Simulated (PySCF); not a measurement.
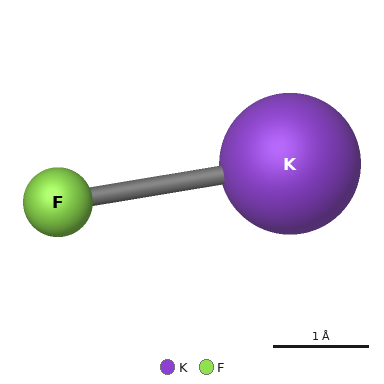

A diatomic species, drawn at its PBE0/STO-3G (UKS) bond length. State: charge +1, doublet. Singly occupied orbitals: π↑. Program: PySCF 2.14.0; non-relativistic.

Give the equilibrium distance, the harmonic wavenumber and the dissociation energy to ground-configuration atoms with HF/STO-3G (UHF); LDA/STO-3G (UKS); PBE0/STO-3G (UKS).

The species is KF(+).

```tsv
level	r_e (Å)	ω_e (cm⁻¹)	D_e (eV)
HF/STO-3G (UHF)	2.548	297	0.66
LDA/STO-3G (UKS)	2.498	337	1.32
PBE0/STO-3G (UKS)	2.531	318	0.99
```
